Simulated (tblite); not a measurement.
# SnSiH2Cl4 (SMILES [Cl][SnH2][Si](Cl)(Cl)Cl) at 3 levels

Aim: a comparison of 3 runs (GFN2-xTB, GFN1-xTB, IPEA1-xTB) of SnSiH2Cl4. The job is set up through a Python script.

Program for the calculation: tblite 0.8.0.

4 further runs of the same task are left out: 4 set aside as unsound or not needed.

### Step 1. The structure to begin with

SnSiH2Cl4: 8 atoms, total charge 0, spin state singlet. SMILES: `[Cl][SnH2][Si](Cl)(Cl)Cl`. The shape is that of a PBE0-D4/def2-TZVP optimisation.

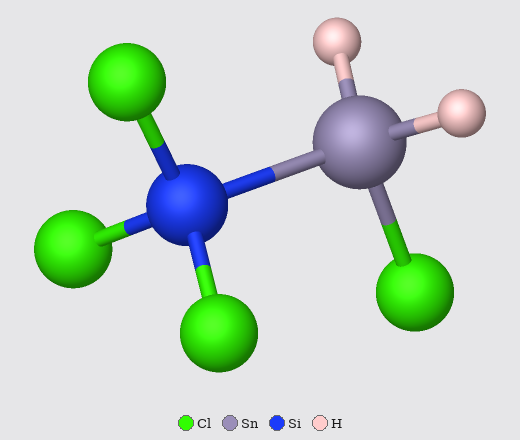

The structure, seen from a chosen angle (chlorine green, tin purple, silicon blue, hydrogen pink).

### Step 2. Energy and one-electron properties at GFN2-xTB (run 1)

run.py reads:

```python
import json
import numpy as np
from tblite.interface import Calculator

symbols = ["Cl", "Sn", "Si", "Cl", "Cl", "Cl", "H", "H"]
numbers = np.array([17, 50, 14, 17, 17, 17, 1, 1])
positions = np.array([
    [-1.404400, -2.404900, 0.638800],
    [0.541500, -1.143500, 0.383600],
    [-0.291600, 1.155600, -0.389800],
    [-1.300900, 0.993500, -2.151400],
    [1.302000, 2.407000, -0.662800],
    [-1.529300, 1.972900, 1.006000],
    [1.482500, -1.938600, -0.790100],
    [1.292300, -1.099100, 1.909900],
]) / 0.529177210903  # angstrom to bohr

def run(charge, uhf):
    calculator = Calculator("GFN2-xTB", numbers, positions, charge=charge, uhf=uhf)
    calculator.add("spin-polarization", 1.0)
    return calculator.singlepoint()

states = [[0, 0], [0, 2], [0, 4]]  # charge, unpaired electrons
runs = [run(q, n) for q, n in states]
e = np.array([x.get('energy') for x in runs])
for (q, n), x in zip(states, e):
    print(f"charge {q:+d}, {n} unpaired: E = {x:.8f} Eh, relative {(x - e[0]) * 627.5095:.4f} kcal/mol")
out = {k: np.asarray(runs[0].get(k)).tolist() for k in ("energy", "gradient", "charges", "dipole", "orbital-energies", "orbital-occupations")}
out.update(symbols=symbols, positions=(positions * 0.529177210903).tolist(), state_energies=e.tolist(), state_charges=[x.get("charges").tolist() for x in runs])
json.dump(out, open("results.json", "w"))
```

Started as:

```console
$ python run.py
```

Standard output:

```text
------------------------------------------------------------
  cycle        total energy    energy error   density error
------------------------------------------------------------
      1     -22.80742839215  -2.2834471E+01   2.6569289E-01
      2     -23.03310768098  -2.2567929E-01   3.2115728E-01
      3     -23.19960829742  -1.6650062E-01   2.1167689E-01
[... 14 lines of this table left out ...]
     18     -23.21521698988  -7.9407911E-09   6.4785913E-06
------------------------------------------------------------

 total:                                   0.017 sec
------------------------------------------------------------
  cycle        total energy    energy error   density error
------------------------------------------------------------
      1     -22.65666608875  -2.2683709E+01   3.3316063E-01
      2     -22.59767723945   5.8988849E-02   2.7378232E-01
      3     -22.94422829493  -3.4655106E-01   1.7311790E-01
[... 18 lines of this table left out ...]
     22     -23.05783479674  -2.1142021E-09   1.7983675E-05
------------------------------------------------------------

 total:                                   0.020 sec
------------------------------------------------------------
  cycle        total energy    energy error   density error
------------------------------------------------------------
      1     -22.59809319692  -2.2625136E+01   3.6076343E-01
      2     -22.58863873773   9.4544592E-03   3.1125836E-01
      3     -22.69801917783  -1.0938044E-01   2.6010641E-01
[... 41 lines of this table left out ...]
     45     -22.85473561054  -1.2020678E-09   1.0037097E-05
------------------------------------------------------------

 total:                                   0.041 sec
charge +0, 0 unpaired: E = -23.21521699 Eh, relative 0.0000 kcal/mol
charge +0, 2 unpaired: E = -23.05783480 Eh, relative 98.7588 kcal/mol
charge +0, 4 unpaired: E = -22.85473561 Eh, relative 226.2055 kcal/mol
```

Wall time 0.2 s (1 thread of Arm Neoverse V2, shared host).

Atomic charges (e):

| atom | Mulliken |
| --- | --- |
| Cl1 | -0.195 |
| Sn2 | +0.150 |
| Si3 | +0.529 |
| Cl4 | -0.170 |
| Cl5 | -0.186 |
| Cl6 | -0.170 |
| H7 | +0.021 |
| H8 | +0.021 |

### Step 3. Energy and one-electron properties at GFN1-xTB (run 2)

geom.xyz reads:

```xyz
8

Cl    -1.404400    -2.404900     0.638800
Sn     0.541500    -1.143500     0.383600
Si    -0.291600     1.155600    -0.389800
Cl    -1.300900     0.993500    -2.151400
Cl     1.302000     2.407000    -0.662800
Cl    -1.529300     1.972900     1.006000
H      1.482500    -1.938600    -0.790100
H      1.292300    -1.099100     1.909900
```

xtb_job.py reads:

```python
"""GFN1-xTB single point with population analysis"""
import json
import numpy as np
from tblite.interface import Calculator
from tblite.interface import symbols_to_numbers

symbols = list(map(str, np.loadtxt("geom.xyz", skiprows=2, usecols=0, dtype=str, ndmin=1)))
numbers = np.array(symbols_to_numbers(symbols))
positions = np.loadtxt("geom.xyz", skiprows=2, usecols=(1, 2, 3), ndmin=2) / 0.529177210903

calculator = Calculator("GFN1-xTB", numbers, positions, charge=0, uhf=0)
calculator.add("bond-orders")
calculator.add("molecular-multipoles")
wfn = calculator.singlepoint()

thr = 0.2
print(f"E(total): {wfn.get('energy') * 2625.4996:.8f} kJ/mol")
eps = np.atleast_2d(wfn.get("orbital-energies")) * 27.211386
occ = np.atleast_2d(wfn.get("orbital-occupations"))
filled = occ.sum(axis=0) if eps.shape[0] == 1 else occ[0]
homo = np.nonzero(filled > 0.5)[0].max()
print(f"HOMO {eps[0, homo]:.4f} eV")
if homo + 1 < eps.shape[1]:
    print(f"LUMO {eps[0, homo + 1]:.4f} eV, gap {eps[0, homo + 1] - eps[0, homo]:.4f} eV")
mu = wfn.get("dipole") * 2.541746
print(f"|mu|: {np.linalg.norm(mu):.4f} D, components " + " ".join(f"{c:.4f}" for c in mu))
q = wfn.get("charges")
print("atom     charge    atomic energy/Eh")
for i, (s, e) in enumerate(zip(symbols, wfn.get("energies"))):
    print(f"{s:<2}{i + 1:<3} {q[i]:9.4f} {e:14.6f}")
bo = wfn.get("bond-orders")
bo = bo[..., 0] if bo.ndim == 3 else bo
print("Bond orders above {}:".format(thr))
for i in range(len(symbols)):
    for k in range(i):
        if bo[i, k] > thr:
            print(f"  {symbols[k]}{k + 1}-{symbols[i]}{i + 1}  {bo[i, k]:.3f}")
print("traceless quadrupole (xx xy yy xz yz zz, e bohr^2):", np.round(wfn.get("quadrupole"), 4))
out = {k: np.asarray(wfn.get(k)).tolist() for k in ("energy", "gradient", "charges", "dipole", "orbital-energies", "orbital-occupations", "bond-orders", "energies", "quadrupole")}
out.update(symbols=symbols, positions=(positions * 0.529177210903).tolist())
json.dump(out, open("results.json", "w"))
```

Started as:

```console
$ python xtb_job.py
```

Standard output:

```text
------------------------------------------------------------
  cycle        total energy    energy error   density error
------------------------------------------------------------
      1     -22.66833266213  -2.2714951E+01   3.7033853E-01
      2     -22.68049137027  -1.2158708E-02   2.1469698E-01
      3     -22.68096013825  -4.6876798E-04   2.2641200E-02
      4     -22.68098153121  -2.1392962E-05   7.8074758E-03
      5     -22.68095243394   2.9097277E-05   3.8022946E-03
      6     -22.68100857307  -5.6139139E-05   1.1764282E-03
      7     -22.68101219547  -3.6223926E-06   1.5210414E-04
      8     -22.68101227341  -7.7940690E-08   8.5322895E-05
      9     -22.68101229598  -2.2567050E-08   6.4480113E-06
------------------------------------------------------------

 total:                                   0.007 sec
E(total): -59548.98871068 kJ/mol
HOMO -11.5452 eV
LUMO -6.2799 eV, gap 5.2653 eV
|mu|: 3.3570 D, components 2.7783 1.8459 -0.3782
atom     charge    atomic energy/Eh
Cl1     -0.2312      -4.301626
Sn2      0.0803      -2.677512
Si3      0.4048      -1.959887
Cl4     -0.0847      -4.266678
Cl5     -0.1008      -4.273872
Cl6     -0.0847      -4.266652
H 7      0.0082      -0.467390
H 8      0.0082      -0.467396
Bond orders above 0.2:
  Cl1-Sn2  0.959
  Sn2-Si3  0.579
  Si3-Cl4  1.378
  Si3-Cl5  1.356
  Si3-Cl6  1.378
  Sn2-H7  0.710
  Sn2-H8  0.710
traceless quadrupole (xx xy yy xz yz zz, e bohr^2): [  1.4081 -11.4146  -5.0068   3.0094   5.842    3.5988]
```

Run time: 0.14 s. Hardware: 1 thread of Arm Neoverse V2, shared host.

Atomic charges (e):

| atom | Mulliken |
| --- | --- |
| Cl1 | -0.231 |
| Sn2 | +0.080 |
| Si3 | +0.405 |
| Cl4 | -0.085 |
| Cl5 | -0.101 |
| Cl6 | -0.085 |
| H7 | +0.008 |
| H8 | +0.008 |

### Step 4. Energy and one-electron properties at IPEA1-xTB (run 3)

script.py reads:

```python
# IPEA1-xTB spin-state energies
import json
import numpy as np
from tblite.interface import Calculator

symbols = ["Cl", "Sn", "Si", "Cl", "Cl", "Cl", "H", "H"]
numbers = np.array([17, 50, 14, 17, 17, 17, 1, 1])
positions = np.array([  # bohr
    [-2.653931, -4.544602, 1.207157],
    [1.023287, -2.160902, 0.724899],
    [-0.551044, 2.183768, -0.736615],
    [-2.458345, 1.877443, -4.065557],
    [2.460423, 4.548571, -1.252510],
    [-2.889958, 3.728241, 1.901064],
    [2.801519, -3.663423, -1.493073],
    [2.442093, -2.076998, 3.609188],
])

def run(charge, uhf):
    xtb = Calculator("IPEA1-xTB", numbers, positions, charge=charge, uhf=uhf)
    xtb.set("verbosity", 0)
    xtb.add("spin-polarization", 1.0)
    return xtb.singlepoint()

states = [[0, 0], [0, 2], [0, 4], [0, 6]]  # charge, unpaired electrons
runs = [run(q, n) for q, n in states]
e = np.array([x.get('energy') for x in runs])
for (q, n), x in zip(states, e):
    print(f"charge {q:+d}, {n} unpaired: E = {x:.8f} Eh, relative {(x - e[0]) * 627.5095:.4f} kcal/mol")
out = {k: np.asarray(runs[0].get(k)).tolist() for k in ("energy", "gradient", "charges", "dipole", "orbital-energies", "orbital-occupations")}
out.update(symbols=symbols, positions=(positions * 0.529177210903).tolist(), state_energies=e.tolist(), state_charges=[x.get("charges").tolist() for x in runs])
json.dump(out, open("results.json", "w"))
```

Started as:

```console
$ python script.py
```

Standard output:

```text
charge +0, 0 unpaired: E = -23.28719640 Eh, relative 0.0000 kcal/mol
charge +0, 2 unpaired: E = -23.06753340 Eh, relative 137.8406 kcal/mol
charge +0, 4 unpaired: E = -22.79841481 Eh, relative 306.7151 kcal/mol
charge +0, 6 unpaired: E = -22.52600521 Eh, relative 477.6547 kcal/mol
```

Run time: 0.2 s. Hardware: 1 thread of Arm Neoverse V2, shared host.

Atomic charges (e):

| atom | Mulliken |
| --- | --- |
| Cl1 | -0.173 |
| Sn2 | +0.027 |
| Si3 | +0.367 |
| Cl4 | -0.088 |
| Cl5 | -0.096 |
| Cl6 | -0.088 |
| H7 | +0.026 |
| H8 | +0.026 |

### Step 5. All runs side by side

| run | level | spin polarization | energy (Eh) | dipole moment (D) | HOMO energy (eV) | LUMO energy (eV) | wall time |
| --- | --- | --- | --- | --- | --- | --- | --- |
| 1 | GFN2-xTB | 1 | -23.215217 | 2.19 | -11.35 | -6.87 | 0.2 s |
| 2 | GFN1-xTB | – | -22.681012 | 3.36 | -11.55 | -6.28 | 0.14 s |
| 3 | IPEA1-xTB | 1 | -23.287196 | 3.66 | -12.02 | -5.99 | 0.2 s |

### Step 6. What came out

| quantity | value |
| --- | --- |
| run 3: total energy | -23.28720 Eh |
| run 3: dipole moment | 3.66 D |
| run 3: HOMO energy | -12.02 eV |
| run 3: LUMO energy | -5.99 eV |
| run 3: HOMO–LUMO gap | 6.04 eV |
| run 3: largest force on an atom | 1.700 eV/Å |

**Reading.** The dipole moment (its size) runs from 2.19 D (GFN2-xTB) to 3.66 D (IPEA1-xTB). The HOMO–LUMO gap runs from 4.47 eV (GFN2-xTB) to 6.04 eV (IPEA1-xTB). Force-field and semi-empirical energies have zeros of their own, so their totals don't compare. All runs together took 0.54 s, the longest 0.2 s.
